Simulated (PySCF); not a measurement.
## Electronic structure of C₁₀H₁₄Cl₂SSi (PhSiCl2SBu) in real space

| atom | x (Å) | y (Å) | z (Å) |
| --- | --- | --- | --- |
| C | 5.0938 | 1.0204 | 0.0350 |
| C | 4.1843 | -0.1977 | 0.0622 |
| C | 2.7793 | 0.1218 | 0.5579 |
| C | 1.8795 | -1.1006 | 0.5669 |
| S | 0.2125 | -0.7975 | 1.2694 |
| Si | -0.8463 | 0.0257 | -0.3646 |
| Cl | -0.4827 | -1.1115 | -2.0571 |
| Cl | -0.2515 | 1.9476 | -0.8607 |
| C | -2.6478 | 0.0228 | 0.0734 |
| C | -3.2434 | -1.1808 | 0.4845 |
| C | -4.5932 | -1.2191 | 0.8224 |
| C | -5.3625 | -0.0573 | 0.7537 |
| C | -4.7812 | 1.1429 | 0.3479 |
| C | -3.4301 | 1.1836 | 0.0096 |
| H | 5.1971 | 1.4635 | 1.0385 |
| H | 6.1029 | 0.7645 | -0.3216 |
| H | 4.6929 | 1.8021 | -0.6297 |
| H | 4.6290 | -0.9793 | 0.7036 |
| H | 4.1223 | -0.6379 | -0.9487 |
| H | 2.3301 | 0.9047 | -0.0753 |
| H | 2.8263 | 0.5448 | 1.5759 |
| H | 2.2979 | -1.8937 | 1.2060 |
| H | 1.7584 | -1.5271 | -0.4409 |
| H | -2.6453 | -2.0945 | 0.5455 |
| H | -5.0478 | -2.1597 | 1.1422 |
| H | -6.4221 | -0.0883 | 1.0194 |
| H | -5.3826 | 2.0534 | 0.2948 |
| H | -2.9766 | 2.1260 | -0.3072 |

Geometry: PBE0-D3(BJ)/def2-SVP.

Computed with PySCF, PBE0/pcSseg-1, SCF density, gas phase, non-relativistic.

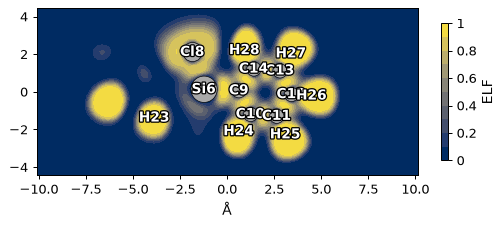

Figure 1. Electron localisation function on the plane of atoms C9, C10 and H24. Grey discs cover the atomic cores.

Q: Read the bonding off the picture.

A: The section cuts through Si, Cl, C and H sites. C–C (1.39 Å): the ELF peaks at about 0.95 between the atoms: localised, covalent bonding. C–Si (1.85 Å): the ELF peaks at about 0.95 between the atoms, as expected for a covalent bond. Si–Cl (2.07 Å): the ELF peaks at about 0.90 between the atoms; a polar covalent bond. C–H (1.09 Å): the ELF climbs to about 1 towards the hydrogen, as it does in any bond to H (an ordinary covalent bond to hydrogen). The ELF also peaks beside Cl8, away from the bonds: lone-pair regions.

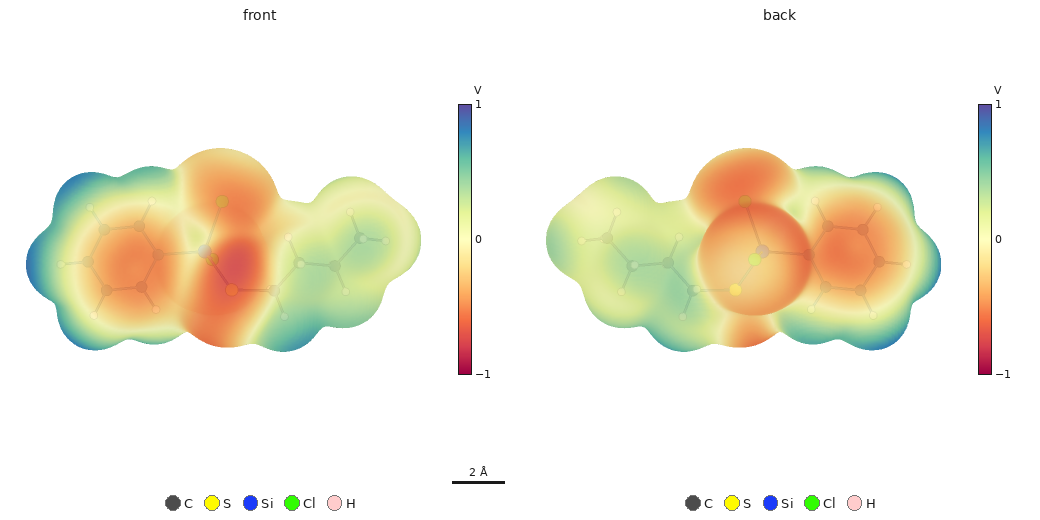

Figure 2. The molecular electrostatic potential painted on the density surface at 0.001 e/bohr³, seen from the front and from behind; red is negative and blue positive.

Q: Where is the surface potential most negative and most positive?

A: The most negative region (about −0.7 V, or −16 kcal/mol for a unit charge) lies over S5, the most positive (about +0.8 V, or +18 kcal/mol for a unit charge) over H25, H26 and H27.

Timing: the PBE0/pcSseg-1 NMR shielding run behind this (28 atoms in its input) took 1.7 min of wall time on 2 threads of Intel Xeon Platinum 8488C, with a peak memory of 2.6 GiB. The host was shared with other jobs.
